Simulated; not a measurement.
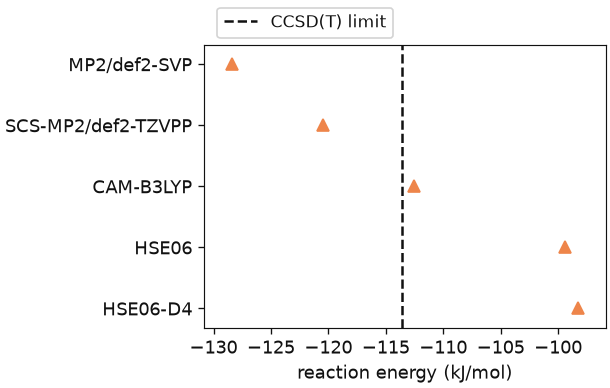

Electronic reaction energy of Si₂F₆ (F[Si](F)(F)[Si](F)(F)F) + CH₅N (CN) → CH₄F₃NSi (CN[Si](F)(F)F) + SiHF₃ (F[SiH](F)F) (SMILES in brackets) at several levels (functionals in def2-TZVPP unless a basis is named), isolated molecules at PBE0-D4 triple-zeta geometries, minima by their frequencies, no zero-point or thermal terms. The line is frozen-core CCSD(T) at the basis limit (MP2 extrapolated from triple and quadruple zeta, plus CCSD(T) less MP2 in a smaller set). No dispersion term is added to CAM-B3LYP and HSE06. The distance of MP2/def2-SVP and SCS-MP2/def2-TZVPP to the limit includes basis error.

Q: Which level comes closest to the line (CCSD(T) limit), and which misses most?

A: Closest CAM-B3LYP (−112.6 kJ/mol), against −113.6 kJ/mol; farthest HSE06-D4 (−98.3 kJ/mol).

Q: Give the values.

A:
| level | kJ/mol | less CCSD(T) limit |
| --- | --- | --- |
| MP2/def2-SVP | −128.4 | −14.8 |
| SCS-MP2/def2-TZVPP | −120.5 | −6.9 |
| CAM-B3LYP | −112.6 | 1.0 |
| HSE06 | −99.4 | 14.2 |
| HSE06-D4 | −98.3 | 15.3 |
| CCSD(T) limit | −113.6 | 0.0 |
